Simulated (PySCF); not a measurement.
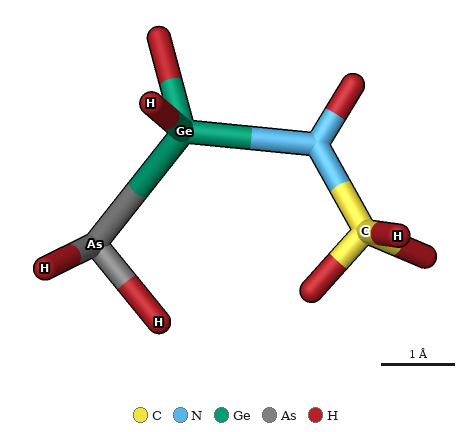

*The structure as given in the input (stick view, seen at a tilt). Sticks mark near contacts.*

Run report: CH₈AsGeN, NMR shielding calculation

- system: CH₈AsGeN, SMILES C[NH][GeH2][AsH2]
- method: GIAO PBE0/pcSseg-1 NMR shielding, non-relativistic, gas phase (PySCF 2.14.0)

The geometry comes from this level: GFN2-xTB, MD frame at 250 fs, 600 K. It belongs to a series of runs on one base structure; here: MD frame at 250 fs, 600 K. Figures and captions count atoms from 1; the log counts them from 0 in places.

**The input**
```
{"job": {"kind": "nmr", "xc": "PBE0", "basis": "pcSseg-1", "pop": false}, "charge": 0, "multiplicity": 1}
C     -2.290000     0.106900     0.152200
N     -1.469600     1.191200     0.600200
Ge     0.353900     1.227700     0.264300
As     1.554300    -0.563600     1.283100
H     -3.073600    -0.242000     0.876100
H     -2.850100     0.188000    -0.731700
H     -1.632900    -0.780700     0.037600
H     -1.872200     2.037900     0.834700
H      0.903300     2.391400     1.118800
H      0.690800     1.725100    -1.149500
H      2.077400    -0.829100    -0.045900
H      0.557800    -1.543800     1.127300
```

The first line tells a small driver script what to run in PySCF; the rest is the geometry in Å.

Machine: 1 CPU thread, shared host.

Run as:
```bash
OMP_NUM_THREADS=1 python <driver script> task.json out
```

**What the program printed**
```
coarse grid: 44824 points
cycle   1  E = -4409.3277245449  dE = -1.231e+00  |g| = 1.116e+00  |ddm| = 3.227e+00
cycle   2  E = -4409.2736785002  dE =  5.405e-02  |g| = 1.094e+00  |ddm| = 1.123e+00
cycle   3  E = -4409.3983338404  dE = -1.247e-01  |g| = 2.206e-01  |ddm| = 8.520e-01
cycle   4  E = -4409.4071702122  dE = -8.836e-03  |g| = 6.805e-02  |ddm| = 2.157e-01
cycle   5  E = -4409.4079197906  dE = -7.496e-04  |g| = 1.156e-02  |ddm| = 5.941e-02
cycle   6  E = -4409.4079415787  dE = -2.179e-05  |g| = 2.531e-03  |ddm| = 1.145e-02
cycle   7  E = -4409.4079423355  dE = -7.568e-07  |g| = 6.408e-04  |ddm| = 3.024e-03
final grid: 91288 points
cycle   8  E = -4409.4079525602  dE = -1.235e-08  |g| = 7.902e-04  |ddm| = 1.820e-03
cycle   9  E = -4409.4079525179  dE =  4.225e-08  |g| = 1.014e-03  |ddm| = 1.861e-03
cycle  10  E = -4409.4079526536  dE = -1.356e-07  |g| = 6.760e-05  |ddm| = 9.456e-04
cycle  11  E = -4409.4079526546  dE = -9.841e-10  |g| = 1.797e-05  |ddm| = 8.228e-05
```

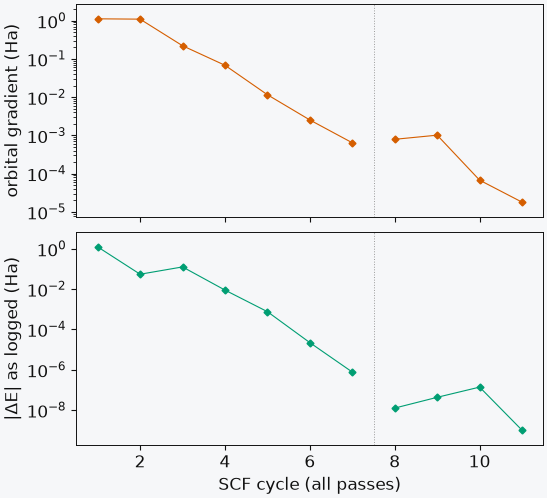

*Convergence of the self-consistent field: orbital gradient and size of the energy change against the SCF cycle. The dotted line marks the change from a coarse to the final integration grid.*

The first 7 cycles use a coarse grid, the final grid takes over at cycle 8, and the field converges after 11 cycles in all.

```
converged SCF energy = -4409.4079526546

GIAO shielding tensors (ppm)
atom      isotropic    diamagn.    paramagn.     s11        s22        s33       span
  0 C      156.123     243.064     -86.941    131.641    146.103    190.624     58.982
  1 N      271.408     322.939     -51.531    225.506    262.258    326.460    100.954
  2 Ge    1423.307    2753.623   -1330.317   1226.754   1404.545   1638.622    411.868
  3 As    2130.833    2878.517    -747.683   1968.221   2098.261   2326.018    357.797
  4 H       28.484      27.239       1.244     23.465     25.382     36.603     13.138
  5 H       29.973      29.913       0.060     24.904     26.933     38.083     13.179
  6 H       28.957      30.543      -1.587     22.608     29.813     34.448     11.841
  7 H       33.394      32.941       0.453     21.655     30.535     47.991     26.336
  8 H       26.446      28.125      -1.679     19.524     22.440     37.375     17.851
  9 H       25.941      27.987      -2.046     18.099     21.547     38.177     20.078
 10 H       31.076      30.432       0.644     21.806     25.930     45.492     23.685
 11 H       31.780      32.147      -0.367     22.190     26.427     46.723     24.533
```

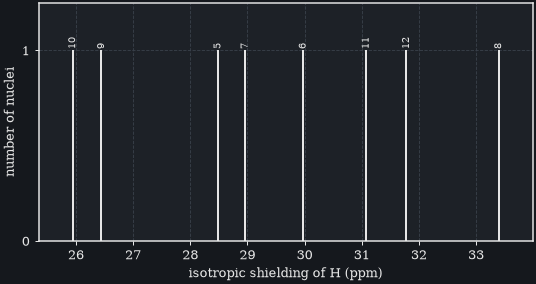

*Isotropic shieldings of the hydrogen nuclei in this fixed geometry, labelled by atom number; shielding grows to the right, so chemical shift grows to the left.*

The least shielded is H10 (25.9 ppm), the most shielded H8 (33.4 ppm).

**Summary**

```json
{"quantity": "outcome", "value": "converged"}
{"quantity": "total energy", "value": "−4409.407953 hartree"}
{"quantity": "HOMO", "value": "−6.39 eV"}
{"quantity": "LUMO", "value": "−0.17 eV"}
{"quantity": "dipole moment", "value": "1.23 D"}
{"quantity": "isotropic shielding, C", "value": "156.1 ppm"}
{"quantity": "isotropic shielding, N", "value": "271.4 ppm"}
{"quantity": "isotropic shielding, Ge", "value": "1423.3 ppm"}
{"quantity": "isotropic shielding, As", "value": "2130.8 ppm"}
{"quantity": "isotropic shielding, H", "value": "25.9 to 33.4 ppm"}
{"quantity": "wall time", "value": "38 s"}
{"quantity": "peak memory", "value": "0.72 GiB"}
```

**Remarks**

Spin–orbit coupling is left out, which matters for the heavy atoms.

Hardware: one thread of Intel Xeon at 2.5 GHz. The machine was shared with other jobs.
